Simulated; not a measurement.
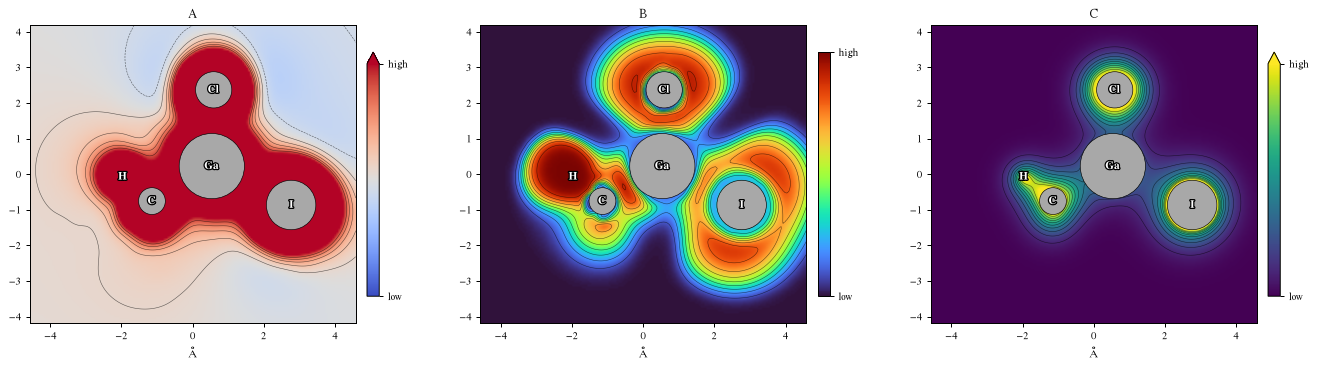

CH₃ClGaI (SMILES [CH3][Ga]([Cl])[I]): 3 fields on the plane of atoms C1, Ga2 and I4, with unlabelled colour scales. Grey discs cover the atomic cores.

Geometry: PBE0-D4/def2-TZVP; core potentials replace the inner electrons of I.

Level of theory: RKS PBE0-D4/def2-TZVPP.

### Match the panels to the quantities (electron density, electron localisation function and electrostatic potential).

Panel A: electrostatic potential (strongly positive close to the atoms, with negative regions outside electron-rich atoms). Panel B: electron localisation function. Panel C: electron density. From the grid: C–Ga (1.95 Å): the density is about 0.81 e/Å³ at the midpoint; the ELF peaks at about 0.90 in the valence shell of C, 0.7 Å from its nucleus, and is about 0.55 at the midpoint. Ga–Cl (2.14 Å): the density is about 0.72 e/Å³ at the midpoint; the ELF peaks at about 0.80 in the valence shell of Cl, 0.9 Å from its nucleus, and is about 0.55 at the midpoint.

The PBE0-D4/def2-TZVPP single point behind this (7 atoms in its input) took 11 s (wall time) on 2 threads (processor not recorded). The command was `dft run in.yaml --threads 2 --pin off --events-out ev --progress --plain --max-ram 20480MiB --backend cpu`. The program was a development build.
